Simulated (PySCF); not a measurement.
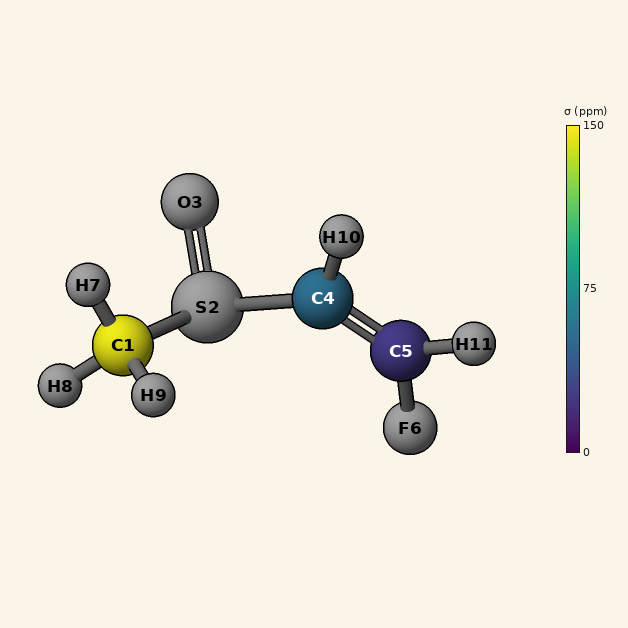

Atoms are coloured by their isotropic NMR shieldings (C only, the others grey). Geometry: a frame of a GFN2-xTB molecular-dynamics simulation, not a minimum. Method: GIAO PBE0/pcSseg-1 NMR shielding, non-relativistic, gas phase (PySCF 2.14.0).

List the isotropic NMR shieldings of the C atoms.

```
atom  σ (ppm)
  C1    144.6
  C4     53.7
  C5     25.5
```

Run time: the PBE0/pcSseg-1 NMR shielding run behind this (11 atoms in its input) took 26 s of wall time on one thread (processor not recorded).
